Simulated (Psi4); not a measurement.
**Property calculation of SnH₃ (charge −1) (part 1 of 2)**

The run: property calculation of SnH₃, charge −1. Method and program: OMP3/def2-SVPD, RHF, core potentials def2 (Psi4 1.11).

Some settings of this run were made unusual or wrong on purpose. The geometry comes from this level: GFN2-xTB.

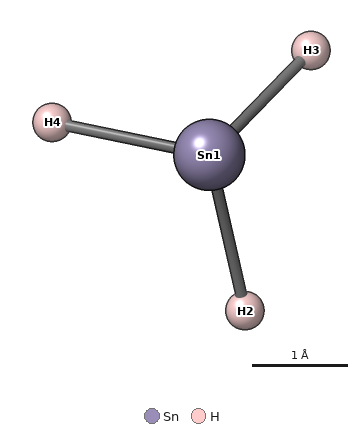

Fig. 1: The structure (ball-and-stick view, seen at a tilt; atoms are numbered from 1 in the order of the input). Sticks mark near contacts. Bond lengths as drawn: H–Sn 1.95 Å.

### Input (input.dat)
```
memory 1600 mb

molecule {
  -1 1
  Sn
  H 1 1.947655
  H 1 1.947872 2 93.33705
  H 1 1.94855 2 93.41078 3 93.70187
  symmetry c1
  no_reorient
  no_com
}

set basis def2-SVPD
set scf_type disk_df
set mp_type conv
set d_convergence 1e-14
set maxiter 50

e_tot, wfn = energy("omp3", return_wfn=True)
oeprop(wfn, "QUADRUPOLE", "WIBERG_LOWDIN_INDICES", "LOWDIN_CHARGES", "MULLIKEN_CHARGES")
print_variables()
```

Launch command:
```bash
psi4 -n 1 input.dat output.dat
```

### Log
```
Psi4 1.11 release

   => Loading Basis Set <=

    Name: DEF2-SVPD
    Role: ORBITAL
    Keyword: BASIS

    !!!  WARNING: ECP capability is in beta. Please check occupations closely.  !!!

         ---------------------------------------------------------
                                   SCF
                              RHF Reference
                        1 Threads,   1525 MiB Core
         ---------------------------------------------------------

  ==> Geometry <==

    Molecular point group: c1
    Full point group: C1

    Geometry (in Angstrom), charge = -1, multiplicity = 1:

       Center              X                  Y                   Z               Mass
    ------------   -----------------  -----------------  -----------------  -----------------
         SN          -0.015913914547    -0.014913220516    -0.014088097045   119.902201630000
         H           -0.015913914547    -0.014913220516     1.933566902955     1.007825032230
         H           -0.015913914547     1.929655937389    -0.127472921912     1.007825032230
         H            1.925126099833    -0.140498263680    -0.130015496776     1.007825032230

  Running in c1 symmetry.

  Rotational constants: A =      2.29934  B =      2.29498  C =      2.08008 [cm^-1]
  Rotational constants: A =  68932.61480  B =  68801.83512  C =  62359.11213 [MHz]
  Nuclear repulsion =   18.488597320638917

  Charge       = -1
  Multiplicity = 1
  Electrons    = 26
  Nalpha       = 13
  Nbeta        = 13

  ==> Algorithm <==

  SCF Algorithm Type is DISK_DF.
  DIIS enabled.
  MOM disabled.
  Fractional occupation disabled.
  Guess Type is SAD.
  Energy threshold   = 1.00e-08
  Density threshold  = 1.00e-14
  Integral threshold = 1.00e-12

  ==> Primary Basis <==

  Basis Set: DEF2-SVPD
    Blend: DEF2-SVPD
    Number of shells: 24
    Number of basis functions: 56
    Number of Cartesian functions: 59
    Spherical Harmonics?: true
    Max angular momentum: 2

  Core potential: DEF2-SVPD
    Number of shells: 4
    Number of ECP primitives: 18
    Number of ECP core electrons: 28
    Max angular momentum: 3

   => Loading Basis Set <=

    Name: (DEF2-SVPD AUX)
    Role: JKFIT
    Keyword: DF_BASIS_SCF

  ==> Integral Setup <==

  ==> DiskDFJK: Density-Fitted J/K Matrices <==

    J tasked:                  Yes
    K tasked:                  Yes
    wK tasked:                  No
    Integrals threads:           1
    Memory [MiB]:             1144
    Algorithm:                Core
    Integral Cache:           NONE
    Schwarz Cutoff:          1E-12
    Fitting Condition:       1E-10

   => Auxiliary Basis Set <=

  Basis Set: (DEF2-SVPD AUX)
    Blend: DEF2-UNIVERSAL-JKFIT
    Number of shells: 64
    Number of basis functions: 272
    Number of Cartesian functions: 369
    Spherical Harmonics?: true
    Max angular momentum: 5

  Minimum eigenvalue in the overlap matrix is 3.5210491864E-03.
  Reciprocal condition number of the overlap matrix is 6.9864153507E-04.
    Using symmetric orthogonalization.

  ==> Pre-Iterations <==

  SCF Guess: Superposition of Atomic Densities via on-the-fly atomic UHF (no occupation information).

   -------------------------
    Irrep   Nso     Nmo
   -------------------------
     A         56      56
   -------------------------
    Total      56      56
   -------------------------

  ==> Iterations <==

                           Total Energy        Delta E     RMS |[F,P]|

   @DF-RHF iter SAD:  -213.44533340076296   -2.13445e+02   0.00000e+00
   @DF-RHF iter   1:  -214.93290915209610   -1.48758e+00   7.10395e-03 DIIS/ADIIS
   @DF-RHF iter   2:  -215.04510378006532   -1.12195e-01   3.12365e-03 DIIS/ADIIS
   @DF-RHF iter   3:  -215.05567093022921   -1.05672e-02   2.68520e-04 DIIS/ADIIS
   @DF-RHF iter   4:  -215.05594819535867   -2.77265e-04   7.19321e-05 DIIS
   @DF-RHF iter   5:  -215.05599463494571   -4.64396e-05   2.05395e-05 DIIS
   @DF-RHF iter   6:  -215.05600087044255   -6.23550e-06   3.58617e-06 DIIS
   @DF-RHF iter   7:  -215.05600107090271   -2.00460e-07   6.88584e-07 DIIS
   @DF-RHF iter   8:  -215.05600107715568   -6.25298e-09   1.65577e-07 DIIS
   @DF-RHF iter   9:  -215.05600107746463   -3.08944e-10   2.57602e-08 DIIS
   @DF-RHF iter  10:  -215.05600107746969   -5.05906e-12   3.27398e-09 DIIS
   @DF-RHF iter  11:  -215.05600107746989   -1.98952e-13   4.92569e-10 DIIS
   @DF-RHF iter  12:  -215.05600107746986    2.84217e-14   1.21377e-10 DIIS
   @DF-RHF iter  13:  -215.05600107747000   -1.42109e-13   4.06906e-11 DIIS
   @DF-RHF iter  14:  -215.05600107746977    2.27374e-13   1.09039e-11 DIIS
   @DF-RHF iter  15:  -215.05600107746983   -5.68434e-14   2.12858e-12 DIIS
   @DF-RHF iter  16:  -215.05600107746974    8.52651e-14   4.85432e-13 DIIS
   @DF-RHF iter  17:  -215.05600107746986   -1.13687e-13   1.12667e-13 DIIS
   @DF-RHF iter  18:  -215.05600107746977    8.52651e-14   2.51901e-14 DIIS
   @DF-RHF iter  19:  -215.05600107746989   -1.13687e-13   5.39793e-15 DIIS
  Energy and wave function converged.

  ==> Post-Iterations <==

    Orbital Energies [Eh]
    ---------------------

    Doubly Occupied:

       1A     -5.633290     2A     -3.821908     3A     -3.821904
       4A     -3.817506     5A     -1.087752     6A     -1.087751
       7A     -1.082636     8A     -1.082625     9A     -1.079610
      10A     -0.395217    11A     -0.188871    12A     -0.188732
      13A     -0.089294

    Virtual:

      14A      0.215544    15A      0.267274    16A      0.267335
      17A      0.310547    18A      0.310560    19A      0.312130
      20A      0.386535    21A      0.386582    22A      0.389574
      23A      0.418627    24A      0.434900    25A      0.434914
      26A      0.526254    27A      0.526436    28A      0.543364
      29A      0.571254    30A      0.591234    31A      0.591433
      32A      0.684891    33A      0.736955    34A      0.737140
      35A      0.775239    36A      0.874879    37A      0.874934
      38A      0.902220    39A      1.006868    40A      1.006973
      41A      1.270823    42A      1.296084    43A      1.296286
      44A      2.130913    45A      2.145006    46A      2.145146
      47A      2.194277    48A      2.202764    49A      2.202983
      50A      2.228913    51A      2.340349    52A      2.340956
      53A     15.758890    54A     15.801397    55A     15.802192
      56A     52.697593

    Final Occupation by Irrep:
              A
    DOCC [    13 ]
    NA   [    13 ]
    NB   [    13 ]

  @DF-RHF Final Energy:  -215.05600107746989

   => Energetics <=

    Nuclear Repulsion Energy =             18.4885973206389167
    One-Electron Energy =                -420.3350040652833286
    Two-Electron Energy =                 186.7904056671745252
    Total Energy =                       -215.0560010774698867

Computation Completed

Properties will be evaluated at   0.000000,   0.000000,   0.000000 [a0]

Properties computed using the SCF density matrix

 Multipole Moments:

 ------------------------------------------------------------------------------------
     Multipole            Electronic (a.u.)      Nuclear  (a.u.)        Total (a.u.)
 ------------------------------------------------------------------------------------

 L = 1.  Multiply by 2.5417464519 to convert [e a0] to [Debye]
 Dipole X            :         -3.4742644            2.9162105           -0.5580539
 Dipole Y            :         -3.2550935            2.7328342           -0.5222593
 Dipole Z            :         -3.0751094            2.5816311           -0.4934783
 Magnitude           :                                                    0.9097801

 ------------------------------------------------------------------------------------

	total time  =          1 seconds =       0.02 minutes
 MINTS: Wrapper to libmints.

   Calculation information:
      Number of threads:                 1
      Number of atoms:                   4
      Number of AO shells:              24
      Number of SO shells:              24
      Number of primitives:             43
      Number of atomic orbitals:        59
      Number of basis functions:        56

      Number of irreps:                  1
      Integral cutoff                 1.00e-12
      Number of functions per irrep: [  56 ]

 OEINTS: Overlap, kinetic, potential, dipole, and quadrupole integrals
         stored in file 35.

      Computing two-electron integrals...done
      Computed 831972 non-zero two-electron integrals.
        Stored in file 33.

  Module OCC Options:
  ----------------------------------------------------------------------------
  ACTIVE                        => (empty)
  BASIS_RELATIVISTIC            => (empty)
  BENCH                         => (empty)
  CACHELEVEL                    => (empty)
  CCL_ENERGY                    => (empty)
  CC_MAXITER                    => (empty)
  CC_TYPE                       => (empty)
  CEPA_OS_SCALE                 => (empty)
  CEPA_SOS_SCALE                => (empty)
  CEPA_SS_SCALE                 => (empty)
  CEPA_TYPE                     => (empty)
  CI_TYPE                       => (empty)
  CUBEPROP_BASIS_FUNCTIONS      => (empty)
  CUBEPROP_FILEPATH             => (empty)
  CUBEPROP_ISOCONTOUR_THRESHOLD => (empty)
  CUBEPROP_ORBITALS             => (empty)
  CUBEPROP_TASKS                => (empty)
  CUBIC_BASIS_TOLERANCE         => (empty)
  CUBIC_BLOCK_MAX_POINTS        => (empty)
  CUBIC_GRID_OVERAGE            => (empty)
  CUBIC_GRID_SPACING            => (empty)
  CUTOFF                        => (empty)
  DDX                           => (empty)
  DEBUG                         => (empty)
  DERTYPE                       => (empty)
  DF_BASIS_CC                   => (empty)
  DIE_IF_NOT_CONVERGED          => (empty)
  DIIS_MAX_VECS                 => (empty)
  DIIS_MIN_VECS                 => (empty)
  DKH_ORDER                     => (empty)
  DOCC                          => (empty)
  DO_DIIS                       => (empty)
  DO_LEVEL_SHIFT                => (empty)
  DO_SCS                        => (empty)
  DO_SOS                        => (empty)
  E3_SCALE                      => (empty)
  EA_POLES                      => (empty)
  EKT_EA                        => (empty)
  EKT_IP                        => (empty)
  EP_EA_POLES                   => (empty)
  EP_IP_POLES                   => (empty)
  EP_MAXITER                    => (empty)
  EXTERNAL_POTENTIAL_SYMMETRY   => (empty)
  E_CONVERGENCE                 => 1e-06           !
  FREEZE_CORE                   => (empty)
  FREEZE_CORE_POLICY            => (empty)
  FROZEN_DOCC                   => (empty)
  FROZEN_UOCC                   => (empty)
  INTEGRAL_PACKAGE              => (empty)
  IP_POLES                      => (empty)
  LEVEL_SHIFT                   => (empty)
  LITERAL_CFOUR                 => (empty)
  LS_THC_BASIS_TOLERANCE        => (empty)
  LS_THC_DF                     => (empty)
  LS_THC_PRUNING_SCHEME         => (empty)
  LS_THC_RADIAL_POINTS          => (empty)
  LS_THC_SPHERICAL_POINTS       => (empty)
  LS_THC_S_EPSILON              => (empty)
  LS_THC_WEIGHTS_TOLERANCE      => (empty)
  MAT_NUM_COLUMN_PRINT          => (empty)
  MAX_MOGRAD_CONVERGENCE        => (empty)
  MAX_RADIAL_MOMENT             => (empty)
  MBIS_D_CONVERGENCE            => (empty)
  MBIS_MAXITER                  => (empty)
  MBIS_PRUNING_SCHEME           => (empty)
  MBIS_RADIAL_POINTS            => (empty)
  MBIS_SPHERICAL_POINTS         => (empty)
  MOGRAD_DAMPING                => (empty)
  MOLDEN_WITH_VIRTUAL           => (empty)
  MO_MAXITER                    => (empty)
  MO_READ                       => (empty)
  MO_STEP_MAX                   => (empty)
  MO_WRITE                      => (empty)
  MP2_OS_SCALE                  => (empty)
  MP2_SOS_SCALE                 => (empty)
  MP2_SOS_SCALE2                => (empty)
  MP2_SS_SCALE                  => (empty)
  MP2_TYPE                      => (empty)
  MP_TYPE                       => CONV            !
  NAT_ORBS                      => (empty)
  NUM_FROZEN_DOCC               => (empty)
  NUM_FROZEN_UOCC               => (empty)
  NUM_GPUS                      => (empty)
  OCC_ORBS_PRINT                => (empty)
  OEPROP                        => (empty)
  OPT_METHOD                    => (empty)
  ORBITAL_OPTIMIZER_PACKAGE     => (empty)
  ORB_OPT                       => TRUE            !
  ORB_RESP_SOLVER               => (empty)
  ORTH_TYPE                     => (empty)
  OS_SCALE                      => (empty)
  PARENT_SYMMETRY               => (empty)
  PCG_BETA_TYPE                 => (empty)
  PCG_CONVERGENCE               => (empty)
  PCG_MAXITER                   => (empty)
  PCM                           => (empty)
  PE                            => (empty)
  PRINT                         => (empty)
  PRINT_NOONS                   => (empty)
  PROPERTIES                    => (empty)
  PROPERTIES_ORIGIN             => (empty)
  PUREAM                        => (empty)
  QC_MODULE                     => (empty)
  RAS1                          => (empty)
  RAS2                          => (empty)
  RAS3                          => (empty)
  RAS4                          => (empty)
  RELATIVISTIC                  => (empty)
  RELAXED                       => (empty)
  REMP_A                        => (empty)
  RESTRICTED_DOCC               => (empty)
  RESTRICTED_UOCC               => (empty)
  RMS_MOGRAD_CONVERGENCE        => (empty)
  R_CONVERGENCE                 => (empty)
  SCF_TYPE                      => DISK_DF         !
  SCREENING                     => (empty)
  SCS_TYPE                      => (empty)
  SOCC                          => (empty)
  SOS_TYPE                      => (empty)
  SPIN_SCALE_TYPE               => NONE            !
  SS_SCALE                      => (empty)
  SYMMETRIZE                    => (empty)
  TPDM_ABCD_TYPE                => (empty)
  WFN                           => (empty)
  WFN_TYPE                      => OMP3            !
  WRITER_FILE_LABEL             => (empty)
  ZORA_BASIS_TOLERANCE          => (empty)
  ZORA_NR_DEBUG                 => (empty)
  ZORA_PRUNING_SCHEME           => (empty)
  ZORA_RADIAL_POINTS            => (empty)
  ZORA_SPHERICAL_POINTS         => (empty)
```

Time and hardware: the Psi4 run behind this (4 atoms in its input) took 11 s (wall time) on one thread of Intel Xeon Platinum 8375C (Ice Lake). The host was shared, so the time is rough.
